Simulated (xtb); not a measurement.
**C2H5NOZn (SMILES C[N]([ZnH])C=O) at GFN2-xTB**

What is the energy change on altering one bond length of C2H5NOZn at GFN2-xTB? 

Program for the calculation: xtb 6.7.1.

16 further runs of the same task are left out: 16 set aside as unsound or not needed.

## 1. The system as given

The species is C2H5NOZn (10 atoms), meant as a singlet with charge 0. As SMILES, `C[N]([ZnH])C=O`. The shape comes from GFN2-xTB, which is rough for such elements, and wasn't checked as a minimum. This is one conformer, not always the lowest.

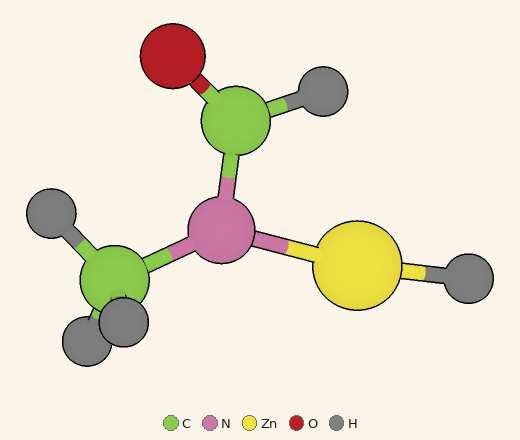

The structure, seen from a chosen angle (carbon green, nitrogen pink, zinc yellow, oxygen red, hydrogen grey).

## 2. Energy and forces at GFN2-xTB

Input file input.inp:

```
$chrg 0
$spin 0
$end
```

Input file coord:

```
$coord angs
    -0.6176300     0.4707500     1.2039700  C
     0.0397300    -0.1386900     0.0563500  N
     0.9421200    -1.6796100    -0.4657000  Zn
     0.0753000     0.5916300    -1.0623700  C
    -0.3677400     1.6918400    -1.2726400  O
     0.1158000     0.9526100     1.8547300  H
    -1.1480400    -0.2924200     1.7715600  H
    -1.3233300     1.2255000     0.8537400  H
     1.6621900    -2.8303400    -1.0491300  H
     0.6216200     0.0087300    -1.8905100  H
$end
```

Run with:

```bash
$ xtb coord --json --input input.inp --grad --gfn 2 > xtb.out 2> xtb.err
```

The program printed, shortened:

```text
* xtb version 6.7.1
[...]
          :  # basis functions                  25          :
[...]
          :  # electrons                        26          :
[...]
          :  Hamiltonian                  GFN2-xTB          :
[...]
          :  net charge                          0          :
          :  unpaired electrons                  0          :
[...]
   *** convergence criteria satisfied after 11 iterations ***
[...]
         ::                     SUMMARY                     ::
         :::::::::::::::::::::::::::::::::::::::::::::::::::::
         :: total energy             -14.361821689430 Eh    ::
         :: gradient norm              0.000675761752 Eh/a0 ::
         :: HOMO-LUMO gap              5.041648787436 eV    ::
         ::.................................................::
         :: SCC energy               -14.505996700797 Eh    ::
         :: -> isotropic ES            0.077550419796 Eh    ::
         :: -> anisotropic ES          0.003659608260 Eh    ::
         :: -> anisotropic XC          0.004947831810 Eh    ::
         :: -> dispersion             -0.005579843980 Eh    ::
         :: repulsion energy           0.144175011367 Eh    ::
         :: add. restraining           0.000000000000 Eh    ::
         :: total charge              -0.000000000000 e     ::
         :::::::::::::::::::::::::::::::::::::::::::::::::::::
[...]
        13        2.0000           -0.3941266             -10.7247 (HOMO)
        14                         -0.2088494              -5.6831 (LUMO)
[...]
     #   Z          covCN         q      C6AA      α(0)
     1   6          3.705    -0.029    21.234     6.588
     2   7          2.602    -0.232    26.088     7.586
     3  30          2.052     0.261   122.077    21.583
     4   6          3.055     0.274    22.333     7.750
     5   8          0.857    -0.414    21.953     6.282
     6   1          0.924     0.046     2.375     2.410
     7   1          0.925     0.043     2.406     2.426
     8   1          0.924     0.071     2.079     2.255
     9   1          0.892     0.003     3.015     2.717
    10   1          0.933    -0.024     3.514     2.931
[...]
     #   Z sym  total        # sym  WBO       # sym  WBO       # sym  WBO
 ---------------------------------------------------------------------------
     1   6      3.975 --     2      1.002     7      0.981     6      0.976
                             8      0.974
     2   7      3.460 --     4      1.323     1      1.002     3      0.733
                             5      0.227     9      0.152
     3  30      1.785 --     9      0.817     2      0.733
     4   6      3.966 --     5      1.704     2      1.323    10      0.818
     5   8      2.057 --     4      1.704     2      0.227
     6   1      0.998 --     1      0.976
     7   1      0.998 --     1      0.981
     8   1      0.991 --     1      0.974
     9   1      0.996 --     3      0.817     2      0.152
    10   1      0.999 --     4      0.818
 ---------------------------------------------------------------------------
[...]
molecular dipole:
                 x           y           z       tot (Debye)
 q only:        0.528      -1.604       0.624
   full:        0.472      -1.523       0.728       4.455
molecular quadrupole (traceless):
[...]
          | TOTAL ENERGY              -14.361821689430 Eh   |
          | GRADIENT NORM               0.000675761752 Eh/α |
          | HOMO-LUMO GAP               5.041648787436 eV   |
           -------------------------------------------------
[...]
```

Standard error:

```text
normal termination of xtb
```

Wall time 0.035 s (1 thread of Arm Neoverse N1, shared host).

## 3. The distorted shape

input.inp is that of step 2.

Input file mol.xyz:

```xyz
10
start
C     -0.833662     0.815986     1.379008
N     -0.176302     0.206546     0.231388
Zn     0.726088    -1.334374    -0.290662
C     -0.140732     0.936866    -0.887332
O     -0.583772     2.037076    -1.097602
H     -0.100232     1.297846     2.029768
H     -1.364072     0.052816     1.946598
H     -1.539362     1.570736     1.028778
H      1.662190    -2.830340    -1.049130
H      0.405588     0.353966    -1.715472
```

Run with:

```bash
$ xtb mol.xyz --gfn 2 --input input.inp --grad | tee xtb.out
```

The program printed, shortened:

```text
* xtb version 6.7.1
[...]
          :  # basis functions                  25          :
[...]
          :  # electrons                        26          :
[...]
          :  Hamiltonian                  GFN2-xTB          :
[...]
          :  net charge                          0          :
          :  unpaired electrons                  0          :
[...]
   *** convergence criteria satisfied after 12 iterations ***
[...]
         ::                     SUMMARY                     ::
         :::::::::::::::::::::::::::::::::::::::::::::::::::::
         :: total energy             -14.341090963229 Eh    ::
         :: gradient norm              0.052284149064 Eh/a0 ::
         :: HOMO-LUMO gap              3.411366966545 eV    ::
         ::.................................................::
         :: SCC energy               -14.480418430054 Eh    ::
         :: -> isotropic ES            0.070876115643 Eh    ::
         :: -> anisotropic ES          0.003652953755 Eh    ::
         :: -> anisotropic XC          0.006254530311 Eh    ::
         :: -> dispersion             -0.005656404785 Eh    ::
         :: repulsion energy           0.139327466825 Eh    ::
         :: add. restraining           0.000000000000 Eh    ::
         :: total charge               0.000000000000 e     ::
         :::::::::::::::::::::::::::::::::::::::::::::::::::::
[...]
        13        2.0000           -0.3997505             -10.8778 (HOMO)
        14                         -0.2743851              -7.4664 (LUMO)
[...]
     #   Z          covCN         q      C6AA      α(0)
     1   6          3.705    -0.029    21.250     6.590
     2   7          2.602    -0.211    25.605     7.515
     3  30          1.529     0.245   122.289    21.602
     4   6          3.055     0.274    22.341     7.752
     5   8          0.857    -0.408    21.845     6.266
     6   1          0.924     0.047     2.356     2.400
     7   1          0.925     0.046     2.369     2.407
     8   1          0.924     0.074     2.040     2.233
     9   1          0.369    -0.017     7.142     4.793
    10   1          0.933    -0.021     3.456     2.907
[...]
          | TOTAL ENERGY              -14.341090963229 Eh   |
          | GRADIENT NORM               0.052284149064 Eh/α |
          | HOMO-LUMO GAP               3.411366966545 eV   |
           -------------------------------------------------
[...]
```

Standard error:

```text
normal termination of xtb
```

It took 0.034 s on 1 thread of Arm Neoverse N1, shared host.

## 4. What came out

At GFN2-xTB:

| quantity | value |
| --- | --- |
| first shape: total energy | -14.36182 Eh |
| first shape: dipole moment | 4.46 D |
| first shape: HOMO energy | -10.72 eV |
| first shape: LUMO energy | -5.68 eV |
| first shape: HOMO–LUMO gap | 5.04 eV |
| first shape: dispersion energy | -14.65 kJ/mol |
| first shape: largest force on an atom | 0.026 eV/Å |
| first shape: mean polarisability (D4 model) | 62.5 bohr³ |
| distorted shape: total energy | -14.34109 Eh |
| distorted shape: dipole moment | 3.73 D |
| distorted shape: HOMO energy | -10.88 eV |
| distorted shape: LUMO energy | -7.47 eV |
| distorted shape: HOMO–LUMO gap | 3.41 eV |
| distorted shape: dispersion energy | -14.85 kJ/mol |
| distorted shape: largest force on an atom | 1.906 eV/Å |
| distorted shape: mean polarisability (D4 model) | 64.5 bohr³ |
| energy change with the Zn3–H9 bond stretched from 1.478 to 1.921 Å | 0.564 eV |

With the Zn3–H9 bond stretched from 1.478 to 1.921 Å the energy rises by 0.56 eV (13.0 kcal/mol). Mulliken charges (distorted shape) run from -0.41 on O5 to +0.27 on C4.
